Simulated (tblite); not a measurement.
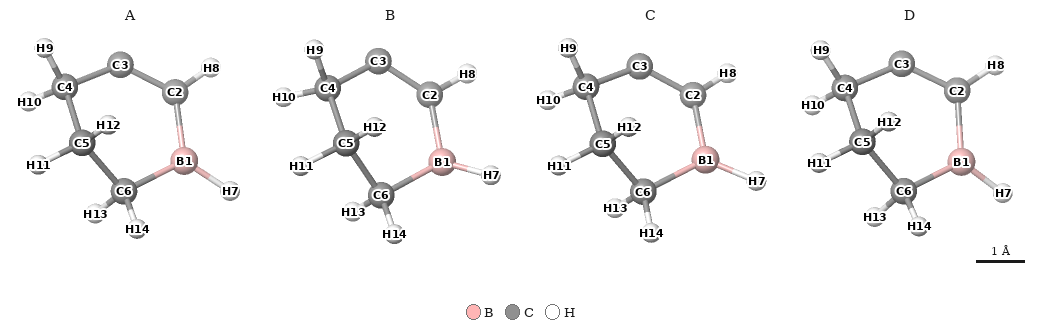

4 geometries from one relaxation of C$_{5}$H$_{8}$B (multiplicity 2), in shuffled order. The picture is a ball-and-stick view, seen at a tilt.

These are results of GFN2-xTB geometry optimisation, gas phase (tblite 0.8.0), not measurements. 

> Put them in the order of the run, from the start to the converged end.

B, C, A, D. They are steps 0, 22, 30, 69, at +63.2 kJ/mol, +7.45 kJ/mol, +2.93 kJ/mol relative to the last. After 69 geometry steps the energy has fallen by 63.2 kJ/mol. H7 moves most after the best rigid fit: 1.04 Å. By element the largest moves are H 1.04 Å, C 0.27 Å, B 0.06 Å. Some distances before and after: C4–C5 1.489 → 1.542 Å, C4–H9 1.130 → 1.094 Å, C5–C6 1.498 → 1.530 Å, C2–H8 1.105 → 1.082 Å. Among the angles between lasting bonds that change: C2–C3–C4 119.5° → 130.2°, B1–C6–C5 105.2° → 113.7°, B1–C2–C3 124.2° → 116.3°. Cost: 0.96 s on 1 thread of AMD EPYC (shared host).
